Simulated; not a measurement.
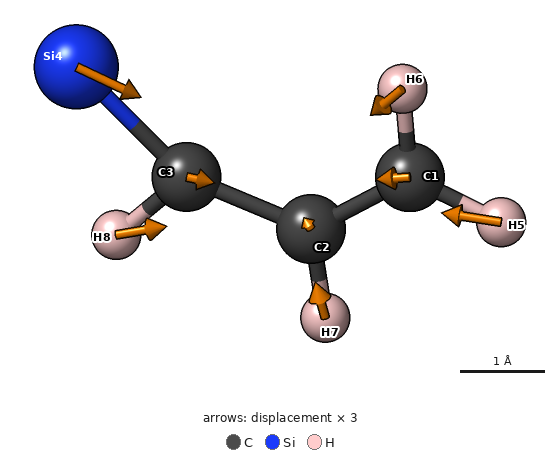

A relaxation of C3H4Si. The starting structure is drawn; orange arrows show the displacements, 3 times their true length. The two geometries are superimposed by the best rigid fit.

A ball-and-stick model, seen at a tilt.



These are results of RKS PBE-D4/def2-SVP, not measurements. (force threshold 0.03 eV/Å; at most 250 steps)

### What happened in the run?

After 4 geometry steps the energy has fallen by 184.1 kJ/mol. The largest force component goes from 3 to 0.029 eV/Å. The largest move after the best rigid fit is that of Si4, 0.29 Å. By element the largest moves are Si 0.29 Å, H 0.25 Å, C 0.15 Å. Near-neighbour distances that change, for instance: C3–Si4 1.904 → 1.731 Å, C2–C3 1.610 → 1.446 Å, C1–C2 1.498 → 1.358 Å, C3–H8 1.258 → 1.135 Å. The run took 5 s on 2 threads of AMD EPYC 7B13, on a shared host.
